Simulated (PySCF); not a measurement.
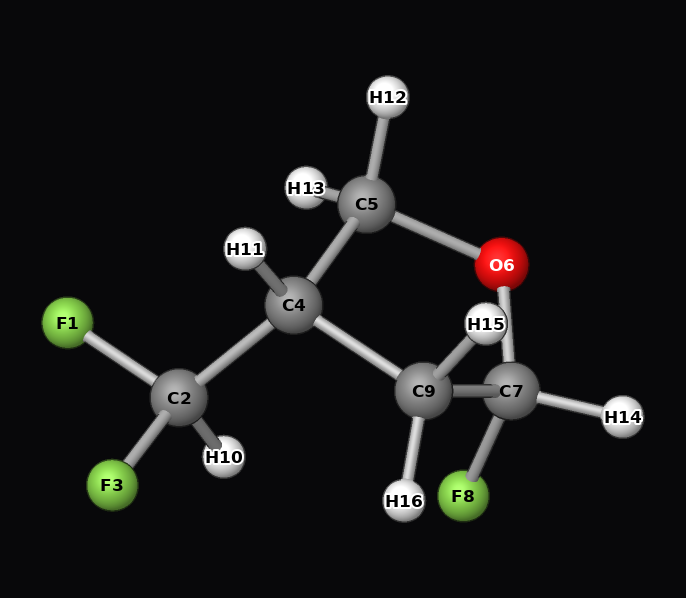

The questions are on isotropic NMR shieldings of the F atoms. Geometry: a frame of a GFN2-xTB molecular-dynamics simulation, not a minimum. Method: GIAO PBE0/pcSseg-1 NMR shielding, non-relativistic, gas phase (PySCF 2.14.0).

List the isotropic NMR shieldings of the F atoms.

```json
{"atom": "F1", "σ (ppm)": "306.7"}
{"atom": "F3", "σ (ppm)": "315.0"}
{"atom": "F8", "σ (ppm)": "306.0"}
```

The PBE0/pcSseg-1 NMR shielding run behind this (16 atoms in its input) took 87 s on one thread of Intel Xeon at 2.5 GHz, with a peak memory of 0.84 GiB. The host was shared, so the time is rough.
